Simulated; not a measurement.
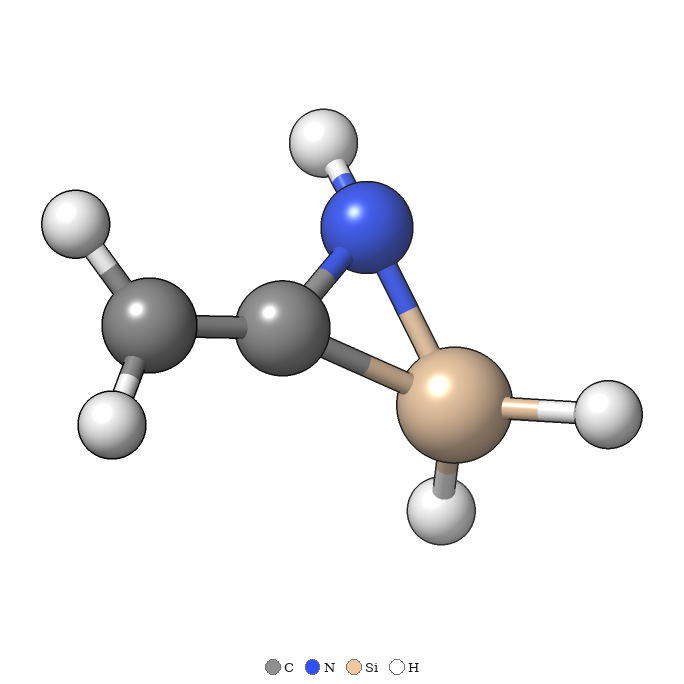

Ball-and-stick drawing of a structure.

The geometry was computed by an optimisation with PBE0-D4/def2-TZVP. No frequency run is at hand to confirm it as a minimum.

> Which formula does it have?

C₂H₅NSi, 9 atoms: 2 carbon, 5 hydrogen, 1 nitrogen and 1 silicon.

> How many bonds of each kind are drawn?

2 Si–H, 2 C–H, 1 C–C, 1 C–N, 1 N–Si, 1 N–H, 1 C–Si. Sticks follow a distance rule.

The parts below concern this one geometry. Atoms keep their numbers from picture to picture.

### Dipole moment

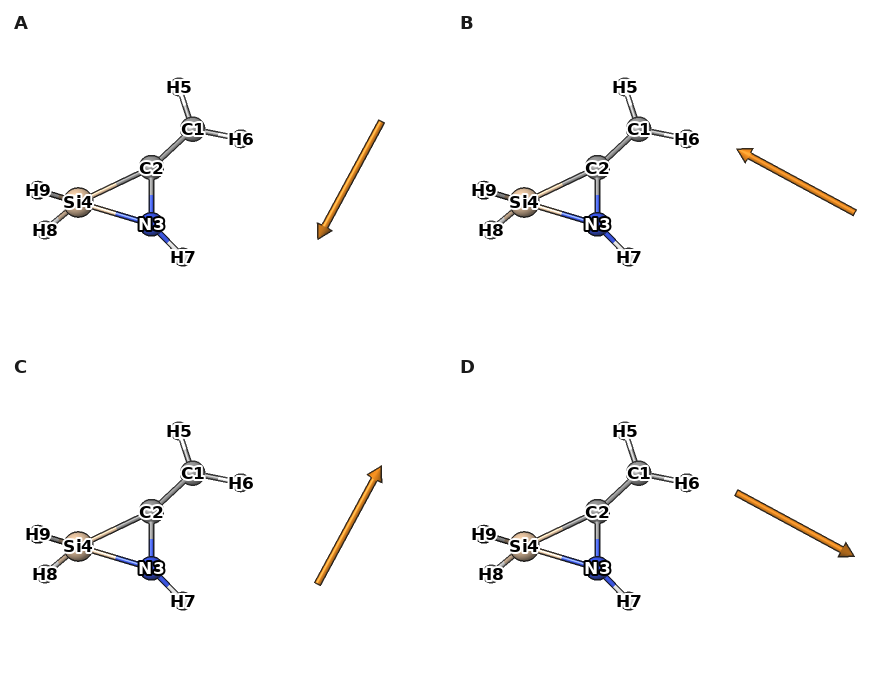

The same molecule four times, each with an arrow. No frequency run is at hand to confirm it as a minimum. Level of theory: RKS PBE0-D4/def2-TZVP.

> Which arrow points along the dipole moment, from the negative to the positive end?

A. The dipole moment is 1.59 D; it points from the side of H5 to the side of H8 (the outermost atoms at the two ends).

### Charges

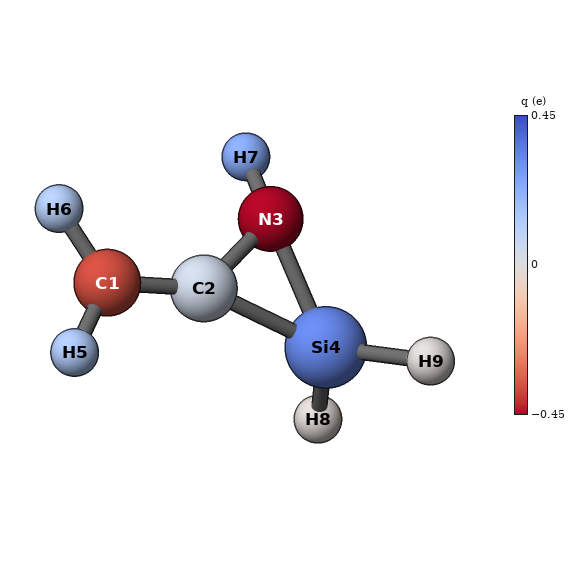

Atoms are coloured by their Mulliken charges. No frequency run is at hand to confirm it as a minimum. Level of theory: RKS PBE0-D4/def2-TZVP.

Give the Mulliken charges atom by atom.

```csv
atom,value (e)
C1,−0.36
C2,0.04
N3,−0.44
Si4,0.32
H5,0.13
H6,0.12
H7,0.23
H8,−0.02
H9,−0.01
```

### Electronic properties

No frequency run is at hand to confirm it as a minimum. Method: RKS PBE0-D4/def2-TZVPP.

> Estimate the dispersion correction.

−13.9 kJ/mol.

> What is the LUMO energy (Kohn–Sham orbital)?

−0.53 eV.

> What is the HOMO energy (Kohn–Sham orbital)?

−6.12 eV.

Mulliken values depend strongly on the basis set and can even reverse the polarity of a bond.

Wall times with 9 atoms in the input: PBE0-D4/def2-TZVPP, 2.6 s; PBE0-D4/def2-TZVP, 33 s. They ran on 2 threads of Arm Neoverse V2. Launch command: `dft run in.yaml --threads 2 --pin off --events-out ev --progress --plain --max-ram 4352MiB`. The times give a sense of scale, and aren't a controlled comparison. The hosts were shared, so the times are rough. The program was a development build.
